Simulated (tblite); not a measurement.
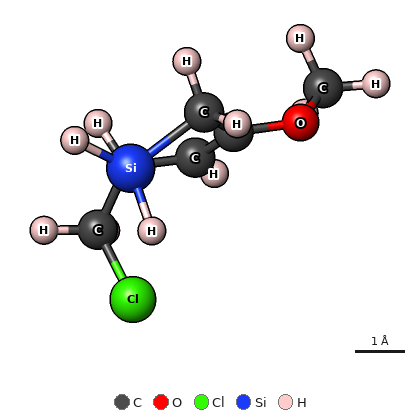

Fig. 1: The starting structure (ball-and-stick view, seen at an oblique angle).

C6H11ClOSi: geometry relaxation (part 1 of 2)

System: C6H11ClOSi.
Method: GFN2-xTB geometry optimisation, gas phase (tblite 0.8.0).

It belongs to a series of runs on one base structure; here: H on C replaced by CH2Cl.

## Input
```
{"job": {"kind": "relax", "xc": "GFN2-xTB", "basis": "xTB"}, "charge": 0, "multiplicity": 1}
C      3.039000    -0.575500    -0.775800
O      1.959200    -1.221700    -0.127100
C      0.802400    -0.512500     0.256000
C      0.112000     0.199000    -0.576200
C     -1.079600     0.903400    -0.118800
C     -2.249600     0.855800    -1.065700
Cl    -2.863500    -0.742300    -1.424000
Si    -1.507000    -0.140400     1.359200
C      0.317900    -0.561400     1.653000
H      3.879000    -1.235800    -1.005800
H      2.643200    -0.118000    -1.702400
H      3.375500     0.250300    -0.090200
H      0.418900     0.271400    -1.644200
H     -0.827300     1.930500     0.208000
H     -1.870300     1.314900    -2.024500
H     -3.076100     1.517200    -0.710600
H     -2.188200    -1.385600     1.010600
H     -2.104200     0.593200     2.454000
H      0.771000     0.241500     2.267800
H      0.442300    -1.573200     2.053700
```

The first line tells a small driver script what to run in tblite; the rest is the geometry in Å.

Run on 1 CPU thread, shared host.

Launch command:
```bash
OMP_NUM_THREADS=1 python <driver script> task.json out
```

## What the program printed
```
step      E/eV     max force
  0    -782.16188    3.366
  1    -782.45263    1.986
  2    -782.57489    0.904
  3    -782.65658    0.632
  4    -782.71995    0.465
  5    -782.74234    0.372
  6    -782.77300    0.309
  7    -782.79201    0.378
  8    -782.81002    0.321
  9    -782.82063    0.195
 10    -782.82921    0.193
 11    -782.83641    0.182
 12    -782.84252    0.196
 13    -782.84748    0.157
 14    -782.85200    0.137
 15    -782.85671    0.171
 16    -782.86144    0.167
 17    -782.86550    0.160
 18    -782.86905    0.160
 19    -782.87290    0.173
 20    -782.87748    0.182
 21    -782.88238    0.201
 22    -782.88691    0.174
 23    -782.89098    0.156
 24    -782.89523    0.134
 25    -782.90020    0.156
 26    -782.90508    0.147
 27    -782.90885    0.133
 28    -782.91217    0.131
 29    -782.91656    0.167
 30    -782.92285    0.210
 31    -782.93062    0.199
 32    -782.93889    0.231
 33    -782.94776    0.292
 34    -782.95758    0.350
 35    -782.96953    0.335
 36    -782.98265    0.277
 37    -782.94803    0.962
 38    -782.99739    0.190
 39    -783.00350    0.170
 40    -783.02000    0.379
 41    -783.02869    0.190
 42    -783.03606    0.167
 43    -783.04599    0.152
 44    -783.05056    0.157
 45    -783.05640    0.151
 46    -783.06215    0.159
 47    -783.06608    0.131
 48    -783.06857    0.115
 49    -783.07099    0.111
 50    -783.07379    0.115
 51    -783.07673    0.133
 52    -783.07907    0.118
 53    -783.08057    0.126
 54    -783.08198    0.079
 55    -783.08332    0.069
 56    -783.08455    0.065
 57    -783.08512    0.056
 58    -783.08571    0.045
 59    -783.08617    0.047
 60    -783.08665    0.048
 61    -783.08702    0.047
 62    -783.08735    0.043
 63    -783.08770    0.041
 64    -783.08812    0.047
 65    -783.08854    0.046
 66    -783.08884    0.043
 67    -783.08902    0.038
 68    -783.08919    0.032
 69    -783.08938    0.045
 70    -783.08956    0.039
 71    -783.08969    0.034
 72    -783.08979    0.035
 73    -783.08991    0.032
 74    -783.09010    0.044
 75    -783.09034    0.045
 76    -783.09058    0.035
 77    -783.09077    0.031
 78    -783.09097    0.033
 79    -783.09123    0.053
 80    -783.09153    0.051
 81    -783.09178    0.037
 82    -783.09197    0.030
 83    -783.09215    0.035
 84    -783.09241    0.052
 85    -783.09275    0.050
 86    -783.09306    0.037
 87    -783.09329    0.034
 88    -783.09351    0.034
 89    -783.09379    0.046
 90    -783.09415    0.051
 91    -783.09455    0.046
 92    -783.09495    0.048
 93    -783.09536    0.049
 94    -783.09581    0.054
 95    -783.09628    0.057
 96    -783.09674    0.051
 97    -783.09716    0.037
 98    -783.09757    0.059
 99    -783.09792    0.059
100    -783.09835    0.060
101    -783.09892    0.061
102    -783.09964    0.062
103    -783.10029    0.071
104    -783.10087    0.057
105    -783.10138    0.060
106    -783.10193    0.056
107    -783.10259    0.071
108    -783.10334    0.069
109    -783.10389    0.069
110    -783.10409    0.082
111    -783.10464    0.054
112    -783.10507    0.056
113    -783.10560    0.042
114    -783.10605    0.049
115    -783.10629    0.046
116    -783.10651    0.042
117    -783.10680    0.051
118    -783.10709    0.042
119    -783.10731    0.032
120    -783.10747    0.028
121    -783.10762    0.025
122    -783.10779    0.029
123    -783.10796    0.026
124    -783.10811    0.028
125    -783.10826    0.022
126    -783.10838    0.022
127    -783.10848    0.023
128    -783.10855    0.017
129    -783.10862    0.016
130    -783.10869    0.020
131    -783.10876    0.022
132    -783.10885    0.025
133    -783.10897    0.023
134    -783.10910    0.023
135    -783.10922    0.020
136    -783.10931    0.019
137    -783.10936    0.018
138    -783.10941    0.015
139    -783.10945    0.010
140    -783.10948    0.009
```

## Trajectory as extended XYZ (Å, eV, eV/Å), 11 of the 141 frames kept, from step=0 to step=140
```
20
Properties=species:S:1:pos:R:3:forces:R:3 step=0 energy=-782.16188
C     3.0390   -0.5755   -0.7758   -0.9220   1.5540   0.3400
O     1.9592   -1.2217   -0.1271   -0.1530  -0.7840   0.8460
C     0.8024   -0.5125    0.2560    2.4450  -0.9580   0.0940
C     0.1120    0.1990   -0.5762    0.2450   0.8760  -3.2410
C    -1.0796    0.9034   -0.1188   -1.0100   0.2840   0.7650
C    -2.2496    0.8558   -1.0657    0.3910   2.3130  -1.3950
Cl   -2.8635   -0.7423   -1.4240   -0.0420  -0.0500  -0.1440
Si   -1.5070   -0.1404    1.3592   -0.2180  -0.9810   1.3560
C     0.3179   -0.5614    1.6530   -0.1720  -0.2780   0.6260
H     3.8790   -1.2358   -1.0058   -0.5680  -0.1730   0.2890
H     2.6432   -0.1180   -1.7024    0.4990  -0.0670   0.1110
H     3.3755    0.2503   -0.0902    0.1080  -0.4730  -0.6400
H     0.4189    0.2714   -1.6442   -0.3070   0.0940   0.7460
H    -0.8273    1.9305    0.2080   -0.3110  -0.1590  -0.5740
H    -1.8703    1.3149   -2.0245   -0.6400  -0.5060   0.3530
H    -3.0761    1.5172   -0.7106    0.3930  -0.6650  -0.1400
H    -2.1882   -1.3856    1.0106   -0.0550   0.1060   0.2310
H    -2.1042    0.5932    2.4540   -0.2160   0.1790   0.2330
H     0.7710    0.2415    2.2678    0.1600  -0.8320  -0.1420
H     0.4423   -1.5732    2.0537    0.3740   0.5200   0.2860
20
Properties=species:S:1:pos:R:3:forces:R:3 step=14 energy=-782.85200
C     2.9970   -0.5320   -0.7404    0.1040   0.0200  -0.0740
O     2.0118   -1.1844    0.0186    0.0760   0.0570  -0.0050
C     0.8418   -0.5097    0.2384   -0.0430  -0.0080  -0.0420
C     0.1218    0.1966   -0.6272    0.0820   0.0450  -0.0050
C    -1.1348    0.8461   -0.1175   -0.0020  -0.0230  -0.0630
C    -2.2407    0.9294   -1.1564    0.0550   0.0790   0.0290
Cl   -2.8710   -0.6852   -1.5701    0.0200   0.0670  -0.0170
Si   -1.4978   -0.1906    1.4591   -0.1130   0.0080  -0.0110
C     0.3424   -0.6137    1.6495   -0.1010   0.0120   0.0920
H     3.7676   -1.2732   -0.9351    0.0670  -0.0450  -0.0340
H     2.6197   -0.1455   -1.6887   -0.0390  -0.0420  -0.0450
H     3.4344    0.2976   -0.1715   -0.0170   0.0240  -0.0170
H     0.4090    0.3575   -1.6530    0.0150   0.0100  -0.0750
H    -0.8971    1.8887    0.1432   -0.0620  -0.0460   0.0290
H    -1.8970    1.3746   -2.0967    0.0100  -0.0620   0.1110
H    -3.0775    1.5150   -0.7675    0.0020  -0.1070  -0.0620
H    -2.2758   -1.3924    1.1849   -0.0320  -0.0220   0.0190
H    -2.1205    0.6042    2.5139    0.0460   0.0790   0.0810
H     0.8847    0.1185    2.2501   -0.0230   0.0040   0.0970
H     0.5770   -1.5907    2.0635   -0.0460  -0.0480  -0.0080
20
Properties=species:S:1:pos:R:3:forces:R:3 step=28 energy=-782.91217
C     3.0188   -0.5094   -0.8021   -0.0320  -0.0320   0.0090
O     2.1026   -1.0287    0.1333   -0.0260  -0.0120   0.0530
C     0.8700   -0.4577    0.2904    0.0390   0.0610   0.0230
C     0.1462    0.2345   -0.5840    0.0350   0.0090  -0.0310
C    -1.1629    0.8032   -0.1080    0.0670   0.0790  -0.0240
C    -2.2133    0.9052   -1.1930   -0.0510  -0.0460  -0.0160
Cl   -2.7941   -0.6910   -1.7254    0.0250  -0.0920   0.0540
Si   -1.5375   -0.1955    1.4849    0.0340   0.0260   0.0100
C     0.2928   -0.6690    1.6680    0.0180  -0.0100  -0.0520
H     3.7747   -1.2832   -0.9284    0.0310   0.0000  -0.0230
H     2.5727   -0.2850   -1.7725   -0.0820  -0.0450   0.0190
H     3.4997    0.3949   -0.4105   -0.0760   0.0290  -0.0220
H     0.4442    0.4414   -1.6005    0.0790   0.0260   0.0360
H    -0.9852    1.8439    0.1946    0.0460   0.1010   0.0000
H    -1.8316    1.3965   -2.0906    0.0460   0.0150   0.0270
H    -3.0837    1.4479   -0.8276   -0.0780   0.0010  -0.0090
H    -2.4195   -1.3408    1.3396   -0.0830  -0.0680  -0.0760
H    -1.9783    0.6952    2.5583   -0.0810   0.0440   0.0490
H     0.7991   -0.0027    2.3717    0.0500  -0.1150  -0.0250
H     0.4801   -1.6888    1.9989    0.0370   0.0290  -0.0020
20
Properties=species:S:1:pos:R:3:forces:R:3 step=42 energy=-783.03606
C     2.9138   -0.5210   -0.8894    0.0100  -0.0700   0.0210
O     2.1898   -0.8537    0.2695   -0.0420  -0.0760   0.0680
C     0.9232   -0.3619    0.4007   -0.0490   0.0150  -0.1590
C     0.2595    0.4010   -0.4642   -0.0190   0.1170   0.0700
C    -1.1038    0.8983   -0.0667   -0.1050   0.0430  -0.0220
C    -2.1225    0.8252   -1.1932    0.0180  -0.0310   0.0160
Cl   -2.4472   -0.8723   -1.6299    0.0840   0.0370  -0.1120
Si   -1.5350   -0.1199    1.4999   -0.0590   0.0250  -0.0800
C     0.2424   -0.7741    1.6793    0.0200   0.0380  -0.0480
H     3.7676   -1.1965   -0.9209    0.0180  -0.0030   0.0430
H     2.3108   -0.6672   -1.7880    0.0150  -0.0130  -0.0540
H     3.2768    0.5118   -0.8524   -0.0900   0.0250  -0.0120
H     0.6648    0.7334   -1.4086   -0.0210   0.0320   0.0600
H    -1.0246    1.9643    0.1857    0.0090   0.0210  -0.0320
H    -1.7687    1.3371   -2.0945   -0.0410  -0.1380   0.0520
H    -3.0884    1.2389   -0.8940    0.1160   0.0460   0.0210
H    -2.5622   -1.1234    1.2527    0.0210  -0.1060   0.0400
H    -1.9853    0.7633    2.5772    0.0590   0.0320   0.0830
H     0.7558   -0.3204    2.5251    0.0760  -0.0030   0.0590
H     0.3280   -1.8522    1.8085   -0.0190   0.0090  -0.0140
20
Properties=species:S:1:pos:R:3:forces:R:3 step=56 energy=-783.08455
C     2.8480   -0.5612   -0.9222   -0.0140   0.0150   0.0110
O     2.1725   -0.8251    0.2817   -0.0550  -0.0310  -0.0150
C     0.9165   -0.3132    0.4246   -0.0220   0.0120   0.0030
C     0.2869    0.5324   -0.3853    0.0260  -0.0010  -0.0170
C    -1.1124    0.9629   -0.0380    0.0450   0.0070  -0.0250
C    -2.0641    0.7826   -1.2096    0.0100   0.0250   0.0170
Cl   -2.2192   -0.9355   -1.6434    0.0330  -0.0250  -0.0110
Si   -1.5376   -0.0728    1.5215    0.0270  -0.0040  -0.0010
C     0.2140   -0.7997    1.6611   -0.0050  -0.0240   0.0030
H     3.7772   -1.1265   -0.8736    0.0080   0.0130  -0.0180
H     2.2601   -0.8899   -1.7865    0.0190  -0.0020   0.0280
H     3.0717    0.5055   -1.0277    0.0200   0.0050  -0.0020
H     0.7306    0.9306   -1.2853   -0.0380   0.0050  -0.0090
H    -1.1119    2.0409    0.1706   -0.0060  -0.0220   0.0380
H    -1.7096    1.2980   -2.1059   -0.0080  -0.0250   0.0260
H    -3.0648    1.1330   -0.9552   -0.0060   0.0010  -0.0300
H    -2.5580   -1.0930    1.2969   -0.0240   0.0290   0.0180
H    -1.8957    0.7987    2.6431   -0.0160   0.0150   0.0220
H     0.7542   -0.4677    2.5488   -0.0030   0.0080  -0.0400
H     0.2364   -1.8891    1.6814    0.0090  -0.0040   0.0040
```

The GFN2-xTB geometry optimisation behind this (20 atoms in its input) took 2.4 s on one thread of Arm Neoverse N1, with a peak memory of 0.18 GiB. The machine was shared, so the time is rough.
